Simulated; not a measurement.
# How electrons decay in Zn₂TeS

Zn₂TeS (space group P4̄m2, No. 115); a = 4.052 Å and c = 5.686 Å. The states were computed for this cell by PBEsol. Shown are waves along the normal of the (001) plane, without any component across it: on the right those that travel, on the left how fast the others decay. Energies count from the highest filled level.

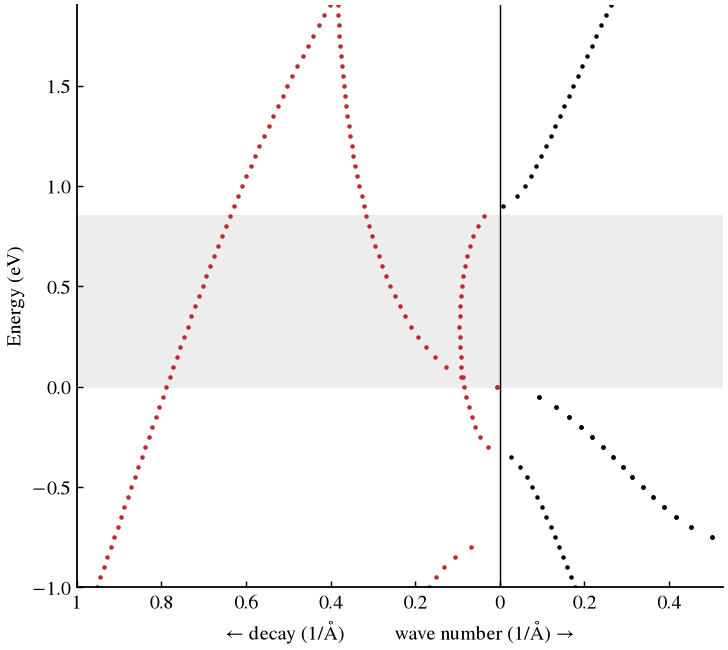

In the shaded range no wave travels along this direction; there every state dies off. The slowest one falls off by a factor e over 10.5 Å where it decays the fastest, 0.3 eV above the lower edge of that range. The chance to tunnel goes with the square of the amplitude: a layer 1.0 nm thick passes of the order of exp(−2 × 0.10 × 10) = 0.1 of the waves at that energy. PBEsol makes the gap too small as a rule, and with it the decay. The run says nothing on whether this crystal structure is the stable one.

Cost of the run (SCF and transmission, PBEsol, Zn2TeS, 4 atoms, k-mesh 6×6×4, cutoff 420 eV): 15 s of wall time on 2 threads of Arm Neoverse V2, shared host.
